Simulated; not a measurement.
F···C2H6O (charge −1)

Input file:

```
crystal:
  periodic: [false, false, false]
  atoms:
    - {symbol: F, position_ang: [0.718563, -2.352438, -1.673743]}
    - {symbol: C, position_ang: [-0.438205, 0.023784, 0.461643]}
    - {symbol: C, position_ang: [0.638394, 0.271973, -0.549134]}
    - {symbol: O, position_ang: [-0.725022, 1.212593, 1.225285]}
    - {symbol: H, position_ang: [-1.347583, -0.315311, -0.050168]}
    - {symbol: H, position_ang: [-0.125764, -0.782827, 1.136699]}
    - {symbol: H, position_ang: [1.564690, 0.587540, -0.055820]}
    - {symbol: H, position_ang: [0.798002, -0.695219, -1.096292]}
    - {symbol: H, position_ang: [0.335589, 1.059075, -1.248948]}
    - {symbol: H, position_ang: [-1.418463, 0.990628, 1.850578]}
basis:
  gaussian: {orbitals: "def2-TZVPPD.json"}
total_charge: -1
hamiltonian: {xc: pbe0, dispersion: d4}
output: {orbitals: {seedname: orbitals}}
```

Command:

```sh
dft run in.yaml --threads 4 --pin off --events-out ev --progress --plain --max-ram 9574MiB
```

The product side of a reaction path; geometry: PBE0-D4/def2-TZVPD; a saddle point, not a minimum.

Computed with RKS PBE0-D4/def2-TZVPPD.

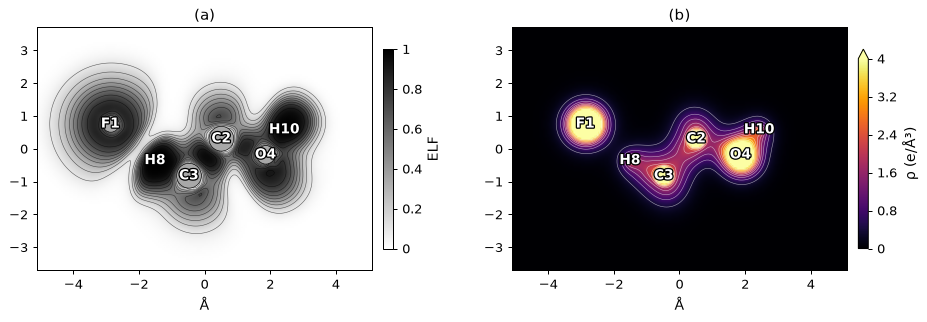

Figure 1. (a) electron localisation function; (b) electron density on the plane of atoms C3, C2 and O4. Grey discs cover the atomic cores in the ELF map.

Q: Read the bonding off the picture.

A:
- The plane passes through F, C, O and H nuclei.
- F1···H8 (1.76 Å): the density falls to about 0.27 e/Å³ on the way; the ELF dips to about 0.15 between them.
- C–O (1.44 Å): ρ at the midpoint is about 1.9 e/Å³, with its minimum of 1.6 e/Å³ about 0.5 Å from C; the ELF peaks at about 0.85 between the atoms (a polar covalent bond).
- C–C (1.50 Å): ρ at the midpoint is about 1.8 e/Å³; the ELF peaks at about 0.95 between the atoms: a covalent bond.
- O–H (0.96 Å): the density is about 3.8 e/Å³ at the midpoint; the ELF climbs to about 1 towards the hydrogen, as it does in any bond to H: an ordinary covalent bond to hydrogen.
- C–H (1.12 Å): ρ is about 2 e/Å³ halfway; the ELF climbs to about 1 towards the hydrogen; a covalent bond by its length.
- The ELF also peaks beside O4, away from the bonds: lone-pair regions.

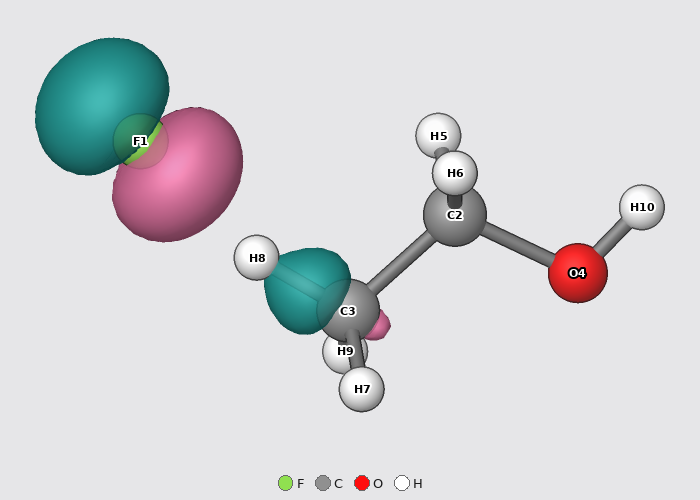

Figure 2. The HOMO at ±0.2 Å⁻³ᐟ² (teal and pink are the two phases), seen at a tilt.

Q: Where does this orbital lie, and at what energy?

A: It lies mainly on F1 (about 90 %) and C3 (about 5 %); largely a lone pair of F1. Its energy is −1.07 eV.

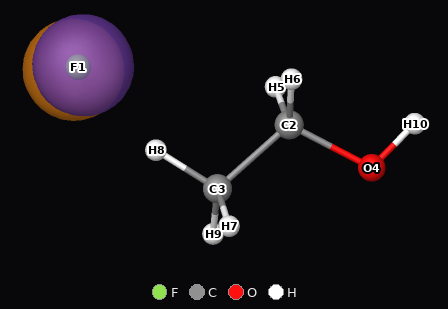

Figure 3. The HOMO−1 at ±0.2 Å⁻³ᐟ² (orange and purple are the two phases), seen at a tilt.

Q: Describe this orbital and give its energy.

A: By Hirshfeld shares it lies mainly on F1 (about 95 %); largely a lone pair of F1. Its energy is −1.20 eV.

Time and hardware: the PBE0-D4/def2-TZVPPD run behind this (10 atoms in its input) took 1.8 s of wall time on 4 threads of virtual AMD Turin. The host was shared, and the program was a development build.
